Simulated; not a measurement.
# Glassy 72SiO₂-6Al₂O₃-22SrO (mol %): density of states

Glassy 72SiO₂-6Al₂O₃-22SrO (mol %). The cell has 93 atoms. It was melted and quenched with a classical force field, then relaxed with the functional used here. Computed with PBE (a plane-wave cutoff of 420 eV and the Γ point alone). The curves show what each element contributes.

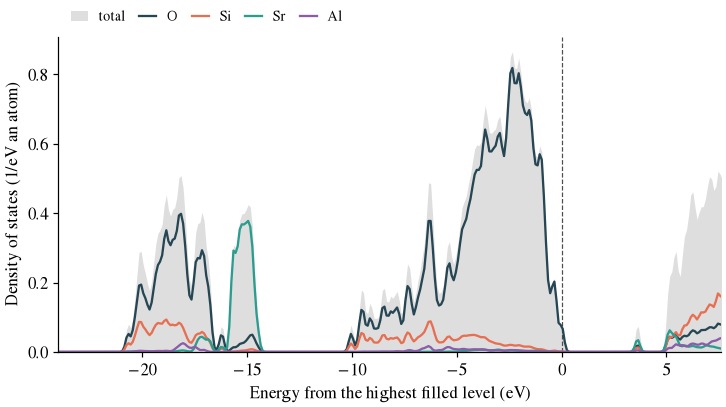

The gap between the highest filled and the lowest empty level is 3.6 eV. Only the Γ point was run; other k-points may narrow this a little. The uppermost 1.5 eV of filled states are almost all O p. Above the gap the curves fall short of the total, since atomic orbitals describe the empty states only in part. The lone peak at 3.6 eV is a single level: the Γ point catches only the bottom of that band, and more k-points would fill the empty stretch above it. Gaps from PBE are as a rule too small. Another cell of the same composition would give somewhat different levels, above all at the edges of the gap, where single levels can stand apart from the rest.

The run (SCF and DOS, PBE, Sr7Al4Si23O59, 93 atoms, k-mesh 1×1×1, cutoff 420 eV) took 29 s on 4 threads of Arm Neoverse V1, shared host.
